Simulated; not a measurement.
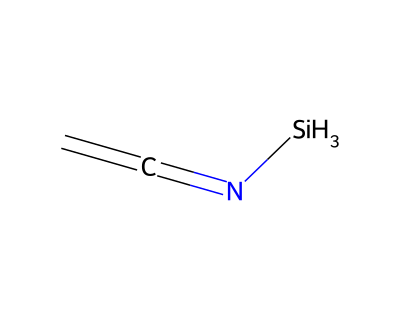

Structural formula above. The geometry was computed by an optimisation with PBE0-D4/def2-TZVP. No frequency run is at hand to confirm it as a minimum.

Describe the 3D structure.

It has 9 atoms: 2 carbon, 5 hydrogen, 1 nitrogen and 1 silicon (C₂H₅NSi). SMILES: `C=C=N[SiH3]`. It has no ring. Among its groups: Si–H bond, Si–N bond. This geometry has Cs symmetry. Coordination: 1 C trigonal planar; 1 C linear; 1 N bent; 1 Si tetrahedral.

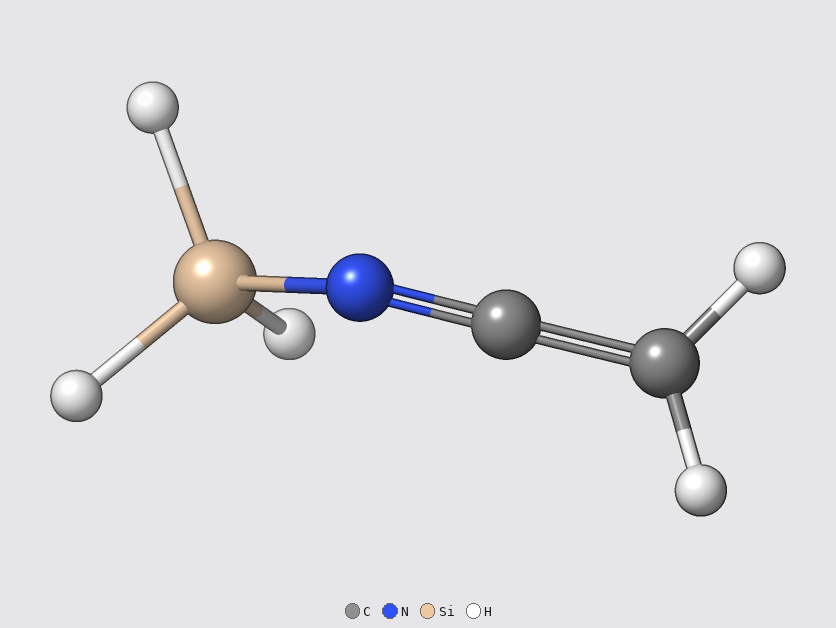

The PBE0-D4/def2-TZVP relaxation behind this (9 atoms in its input) took 38 s of wall time on 2 threads of Arm Neoverse V1. The host was shared with other jobs. The program was a development build.
